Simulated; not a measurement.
**BSiH5: geometry relaxation**

System: BSiH5, SMILES B[SiH3].
Method: MP2/6-31G*, RHF.

The geometry comes from this level: PBE0-D4/def2-TZVP. Figures and captions count atoms from 1; the log counts them from 0 in places.

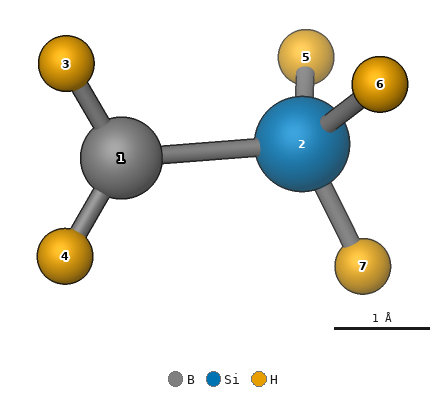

Fig. 1: The input geometry (ball-and-stick view, seen at a tilt; atoms are numbered from 1 in the order of the input).

## Key numbers

| quantity | value |
| --- | --- |
| outcome | converged |
| total energy | −316.612911 hartree |
| SCF energy | −316.462747 hartree |
| MP2 energy | −316.612911 hartree |
| correlation energy | −0.150164 hartree |
| basis functions | 44 |
| largest force | 0.002 eV/Å |
| SCF solution under orbital rotations | stable |
| HOMO of the SCF reference | −11.33 eV |
| LUMO of the SCF reference | 1.62 eV |
| hardware | 1 thread of Arm Neoverse V2, 24 GiB of memory available, shared host |
| wall time | 2.9 s |
| peak memory | 0.092 GiB |

## The input
```yaml
crystal:
  periodic: [false, false, false]
  atoms:
    - {symbol: B, position_ang: [-0.043200, -1.189000, 0.204300]}
    - {symbol: Si, position_ang: [0.089100, 0.785300, -0.148500]}
    - {symbol: H, position_ang: [-1.126000, -1.690600, 0.290100]}
    - {symbol: H, position_ang: [0.906400, -1.902500, 0.335400]}
    - {symbol: H, position_ang: [-0.616000, 1.093400, -1.427200]}
    - {symbol: H, position_ang: [-0.623600, 1.516700, 0.939600]}
    - {symbol: H, position_ang: [1.474500, 1.318800, -0.239500]}
basis:
  gaussian:
    orbitals: "6-31G*"
magnetization:
  spin_polarized: false
correlation:
  method: mp2
relax:
  f_tol: 0.002
output:
  orbitals: {seedname: orbitals}
```

Launched with:
```bash
dft run run.yaml --threads 1 --pin off --max-ram 3480MiB --events-out events.jsonl --progress --plain --runs-dir runs
```

## Log
```
The last accepted step is kept in runs//last_step.txt (removed where the run ends without a failure and the disk answers)
Functional definition: HF
  name "HF"
  exchange = exact_x
  correlation = 0
these checks for a lower state are left out or cut short: cluster_reference
507 factors; integrals over basis functions are off by at most 7.2e-4 eV
mean field evaluation 1: about -8610.4958 eV, gradient 1.3e1 eV
mean field evaluation 2: about -8610.5017 eV, gradient 1.3e1 eV
mean field evaluation 4: about -8611.3810 eV, gradient 4.7e-1 eV
mean field evaluation 8: about -8611.3829 eV, gradient 1.6e-4 eV
mean field -8611.38292979 eV, -316.4624856648 hartree, gradient 2.2e-6 eV, S^2 0.000000; 0 other end points of the search recorded, 0 dependent functions left out
6 core orbitals not correlated: weight in the atoms' cores, before any rotation towards them, 1.000 or more for the frozen orbitals, at most 0.000 for the correlated occupied ones
reference -8611.38292979 eV, -316.4624856648 hartree; 6, 6 occupied and 32, 32 virtual orbitals, 507 factors
second order -4.09138615 eV of doubles, -0.00000000 eV of singles
the calculation of the forces begins
relax step   1: F+E_penalty+E_count = -8615.47431594 eV  Δ(F+E_penalty+E_count) = +0.000e0 eV  max|allowed force component| = 2.240e-1 eV/Å  Δτ_max = 0.0000 Å  (34 SCF iters, accepted)
these checks for a lower state are left out or cut short: starts, cluster_reference, orbital_swaps, neighbouring_geometries, increment
507 factors; integrals over basis functions are off by at most 7.2e-4 eV
mean field evaluation 16: about -8611.3884 eV, gradient 1.5e-5 eV
mean field -8611.38839427 eV, -316.4626864809 hartree, gradient 1.6e-6 eV, S^2 0.000000; 0 other end points of the search recorded, 0 dependent functions left out
6 core orbitals not correlated: weight in the atoms' cores, before any rotation towards them, 1.000 or more for the frozen orbitals, at most 0.000 for the correlated occupied ones
reference -8611.38839427 eV, -316.4626864809 hartree; 6, 6 occupied and 32, 32 virtual orbitals, 507 factors
second order -4.08756032 eV of doubles, -0.00000000 eV of singles
the calculation of the forces begins
relax step   2: F+E_penalty+E_count = -8615.47595460 eV  Δ(F+E_penalty+E_count) = -1.639e-3 eV  max|allowed force component| = 6.700e-2 eV/Å  Δτ_max = 0.0101 Å  (33 SCF iters, accepted)
these checks for a lower state are left out or cut short: starts, cluster_reference, orbital_swaps, neighbouring_geometries, increment
507 factors; integrals over basis functions are off by at most 7.2e-4 eV
mean field -8611.39003037 eV, -316.4627466061 hartree, gradient 1.6e-6 eV, S^2 0.000000; 0 other end points of the search recorded, 0 dependent functions left out
6 core orbitals not correlated: weight in the atoms' cores, before any rotation towards them, 1.000 or more for the frozen orbitals, at most 0.000 for the correlated occupied ones
reference -8611.39003037 eV, -316.4627466061 hartree; 6, 6 occupied and 32, 32 virtual orbitals, 507 factors
second order -4.08615019 eV of doubles, -0.00000000 eV of singles
the calculation of the forces begins
relax step   3: F+E_penalty+E_count = -8615.47618055 eV  Δ(F+E_penalty+E_count) = -2.260e-4 eV  max|allowed force component| = 1.051e-2 eV/Å  Δτ_max = 0.0070 Å  (32 SCF iters, accepted)
these checks for a lower state are left out or cut short: starts, cluster_reference, orbital_swaps, neighbouring_geometries, increment
507 factors; integrals over basis functions are off by at most 7.2e-4 eV
mean field evaluation 32: about -8611.3804 eV, gradient 1.5e-4 eV
mean field -8611.39004120 eV, -316.4627470043 hartree, gradient 1.6e-6 eV, S^2 0.000000; 0 other end points of the search recorded, 0 dependent functions left out
6 core orbitals not correlated: weight in the atoms' cores, before any rotation towards them, 1.000 or more for the frozen orbitals, at most 0.000 for the correlated occupied ones
reference -8611.39004120 eV, -316.4627470043 hartree; 6, 6 occupied and 32, 32 virtual orbitals, 507 factors
second order -4.08616767 eV of doubles, -0.00000000 eV of singles
the calculation of the forces begins
relax step   4: F+E_penalty+E_count = -8615.47620887 eV  Δ(F+E_penalty+E_count) = -2.832e-5 eV  max|allowed force component| = 7.253e-3 eV/Å  Δτ_max = 0.0067 Å  (34 SCF iters, accepted)
these checks for a lower state are left out or cut short: starts, cluster_reference, orbital_swaps, neighbouring_geometries, increment
507 factors; integrals over basis functions are off by at most 7.2e-4 eV
mean field -8611.39003544 eV, -316.4627467927 hartree, gradient 2.4e-6 eV, S^2 0.000000; 0 other end points of the search recorded, 0 dependent functions left out
6 core orbitals not correlated: weight in the atoms' cores, before any rotation towards them, 1.000 or more for the frozen orbitals, at most 0.000 for the correlated occupied ones
reference -8611.39003544 eV, -316.4627467927 hartree; 6, 6 occupied and 32, 32 virtual orbitals, 507 factors
second order -4.08618002 eV of doubles, -0.00000000 eV of singles
the calculation of the forces begins
relax step   5: F+E_penalty+E_count = -8615.47621547 eV  Δ(F+E_penalty+E_count) = -6.591e-6 eV  max|allowed force component| = 1.826e-3 eV/Å  Δτ_max = 0.0018 Å  (24 SCF iters, accepted)
```

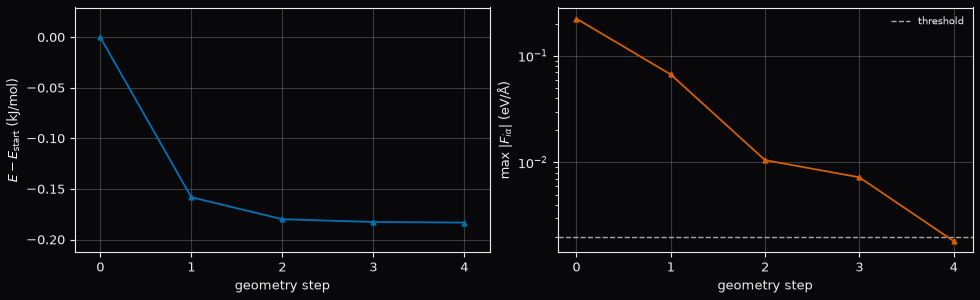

Fig. 2: Progress of the relaxation, step by step (the first geometry is step 0 here and step 1 in the log).

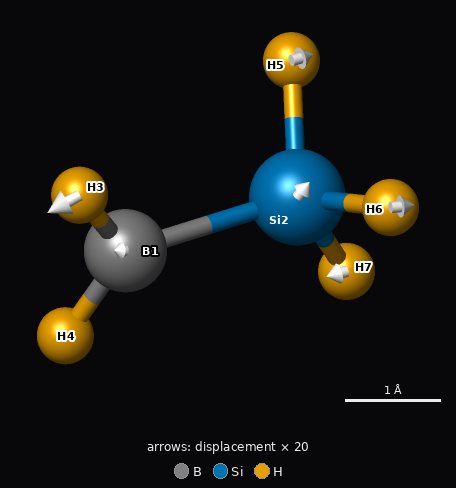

Fig. 3: The starting structure with the displacements as white arrows, magnified 20 times (ball-and-stick view, seen at a tilt). The two geometries are laid on each other by the best rigid fit. The atom that moves furthest after the best rigid fit is H3 (0.020 Å). Largest moves by element: H 0.020 Å, Si 0.011 Å, B 0.007 Å. Distances before and after: B1–Si2 2.010 → 2.024 Å. The energy falls by 0.18 kJ/mol in 4 geometry steps. The largest force component goes from 0.22 to 0.0018 eV/Å. (Atoms are counted from 1 in the order of the input.)

```
these checks for a lower state are left out or cut short: cluster_reference
507 factors; integrals over basis functions are off by at most 7.2e-4 eV
mean field -8611.39003544 eV, -316.4627467927 hartree, gradient 2.4e-6 eV, S^2 0.000000; 1 other end points of the search recorded, 0 dependent functions left out
6 core orbitals not correlated: weight in the atoms' cores, before any rotation towards them, 1.000 or more for the frozen orbitals, at most 0.000 for the correlated occupied ones
reference -8611.39003544 eV, -316.4627467927 hartree; 6, 6 occupied and 32, 32 virtual orbitals, 507 factors
second order -4.08618002 eV of doubles, -0.00000000 eV of singles
the calculation of the forces begins
Total energy: -8615.47621547 eV, -316.6129111388 hartree
Atom 0 at    -0.046444    -1.195427     0.205400 Å, force    -0.000238    -0.000168    -0.000022 eV/Å
Atom 1 at     0.081066     0.792609    -0.149905 Å, force    -0.000204     0.000958    -0.000194 eV/Å
Atom 2 at    -1.121051    -1.709278     0.293153 Å, force     0.001145     0.000563    -0.000067 eV/Å
Atom 3 at     0.908351    -1.899398     0.335219 Å, force    -0.000966     0.000656    -0.000087 eV/Å
Atom 4 at    -0.613222     1.106331    -1.430791 Å, force     0.001054    -0.000503     0.001590 eV/Å
Atom 5 at    -0.620566     1.530019     0.938715 Å, force     0.001036    -0.001064    -0.001281 eV/Å
Atom 6 at     1.473065     1.307243    -0.237591 Å, force    -0.001826    -0.000442     0.000061 eV/Å
Dipole moment:    -0.000336    -0.091650     0.016379 e Å
Checks for a lower state left out: cluster_reference
```

## Trajectory as extended XYZ (Å, eV, eV/Å), 5 frames, from step=1 to step=5
```
7
Properties=species:S:1:pos:R:3:forces:R:3 step=1 energy=-8615.47432
B    -0.0432   -1.1890    0.2043   -0.0009  -0.2049   0.0363
Si    0.0891    0.7853   -0.1485   -0.0533   0.2240  -0.0419
H    -1.1260   -1.6906    0.2901    0.0548   0.0039  -0.0004
H     0.9064   -1.9025    0.3354   -0.0460   0.0140  -0.0026
H    -0.6160    1.0934   -1.4272    0.0288  -0.0043   0.0207
H    -0.6236    1.5167    0.9396    0.0280  -0.0101  -0.0162
H     1.4745    1.3188   -0.2395   -0.0115  -0.0225   0.0041
7
Properties=species:S:1:pos:R:3:forces:R:3 step=2 energy=-8615.47595
B    -0.0425   -1.1931    0.2049   -0.0250  -0.0670   0.0127
Si    0.0832    0.7910   -0.1496    0.0043   0.0607  -0.0115
H    -1.1214   -1.6995    0.2917    0.0101  -0.0017   0.0001
H     0.9055   -1.9065    0.3361    0.0011   0.0196  -0.0038
H    -0.6139    1.1009   -1.4307    0.0046  -0.0016   0.0127
H    -0.6215    1.5250    0.9403    0.0045  -0.0059  -0.0110
H     1.4718    1.3143   -0.2387    0.0003  -0.0040   0.0007
7
Properties=species:S:1:pos:R:3:forces:R:3 step=3 energy=-8615.47618
B    -0.0454   -1.1953    0.2055   -0.0040   0.0034  -0.0027
Si    0.0829    0.7930   -0.1499   -0.0065  -0.0105   0.0026
H    -1.1215   -1.7064    0.2929    0.0010   0.0028   0.0002
H     0.9064   -1.9028    0.3354    0.0073   0.0018   0.0004
H    -0.6133    1.1039   -1.4303    0.0006   0.0030  -0.0019
H    -0.6209    1.5276    0.9389    0.0007   0.0039   0.0006
H     1.4730    1.3122   -0.2383    0.0008  -0.0044   0.0008
7
Properties=species:S:1:pos:R:3:forces:R:3 step=4 energy=-8615.47621
B    -0.0466   -1.1951    0.2053    0.0073  -0.0053   0.0015
Si    0.0807    0.7927   -0.1499    0.0022   0.0017  -0.0005
H    -1.1204   -1.7097    0.2932   -0.0072  -0.0022   0.0003
H     0.9086   -1.8988    0.3351   -0.0026   0.0033  -0.0007
H    -0.6136    1.1068   -1.4305    0.0013  -0.0004  -0.0013
H    -0.6208    1.5306    0.9383    0.0012  -0.0003   0.0014
H     1.4733    1.3055   -0.2373   -0.0021   0.0031  -0.0006
7
Properties=species:S:1:pos:R:3:forces:R:3 step=5 energy=-8615.47622
B    -0.0464   -1.1954    0.2054   -0.0002  -0.0002   0.0000
Si    0.0811    0.7926   -0.1499   -0.0002   0.0010  -0.0002
H    -1.1211   -1.7093    0.2932    0.0011   0.0006  -0.0001
H     0.9084   -1.8994    0.3352   -0.0010   0.0007  -0.0001
H    -0.6132    1.1063   -1.4308    0.0011  -0.0005   0.0016
H    -0.6206    1.5300    0.9387    0.0010  -0.0011  -0.0013
H     1.4731    1.3072   -0.2376   -0.0018  -0.0004   0.0001
```

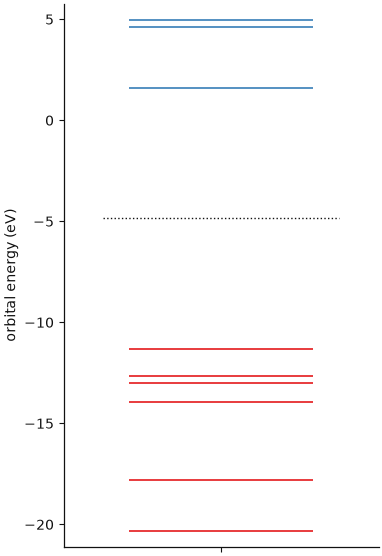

Fig. 4: Orbital energies near the frontier (SCF reference); the dotted line parts filled from empty levels, and levels within 0.02 eV of each other stand side by side. Highest filled −11.33 eV, lowest empty 1.62 eV, 12.95 eV apart.
